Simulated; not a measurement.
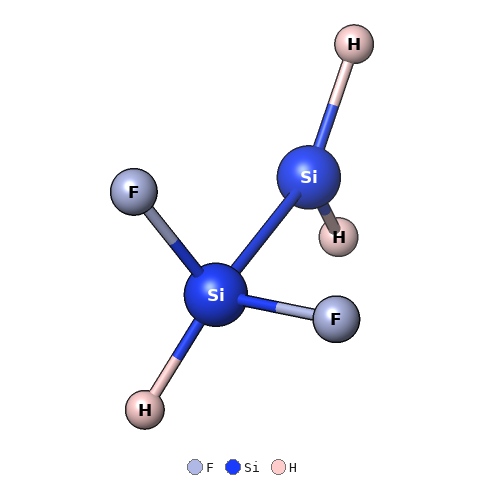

Starting geometry of the run.

The calculation was set up as follows.

```yaml
crystal:
  periodic: [false, false, false]
  atoms:
    - {symbol: F, position_ang: [-0.237430, -1.488360, 1.360870]}
    - {symbol: Si, position_ang: [0.731520, -0.644830, 0.436890]}
    - {symbol: F, position_ang: [1.101950, -1.611170, -0.758460]}
    - {symbol: Si, position_ang: [-0.789680, 0.914250, -0.537660]}
    - {symbol: H, position_ang: [1.896840, -0.167000, 1.140290]}
    - {symbol: H, position_ang: [-0.891330, 2.300530, -0.065520]}
    - {symbol: H, position_ang: [-1.811880, 0.696580, -1.576410]}
basis:
  gaussian: {orbitals: def2-TZVP}
total_charge: 1
hamiltonian: {xc: pbe0, dispersion: d4}
relax: {f_tol: 0.005, max_steps: 200}
```

Command:

```sh
dft run in.yaml --threads 2 --pin off --events-out ev --progress --plain --max-ram 4352MiB
```

Output (its end):

```
mean field -21222.83256312 eV, -779.9247113419 hartree, gradient 2.3e-5 eV, S^2 0.000000; 1 other end points of the search recorded, 0 dependent functions left out
the calculation of the forces begins
reference -21222.83259368 eV, -779.9247124653 hartree; 24, 24 occupied and 130, 130 virtual orbitals, 980 factors
Total energy: -21222.93852313 eV, -779.9286053007 hartree
Atom 0 at    -0.295200    -1.596697     1.267771 Å, force     0.001106     0.001333    -0.001527 eV/Å
Atom 1 at     0.709140    -0.718092     0.447607 Å, force    -0.000730    -0.001516     0.000657 eV/Å
Atom 2 at     1.209399    -1.433862    -0.852615 Å, force    -0.000838     0.001284     0.001566 eV/Å
Atom 3 at    -0.790129     0.941194    -0.487952 Å, force    -0.001650     0.000989    -0.002403 eV/Å
Atom 4 at     1.787551    -0.144180     1.257081 Å, force     0.000027    -0.000069    -0.000486 eV/Å
Atom 5 at    -0.684312     2.405191    -0.294401 Å, force     0.000245    -0.002472     0.000400 eV/Å
Atom 6 at    -1.936459     0.546444    -1.337492 Å, force     0.001839     0.000452     0.001791 eV/Å
Dipole moment:    -0.431176     1.179831    -0.215058 e Å
```

The PBE0-D4/def2-TZVP relaxation behind this (7 atoms in its input) took 58 s of wall time on 2 threads of Arm Neoverse V1. The host was shared with other jobs. The program was a development build.
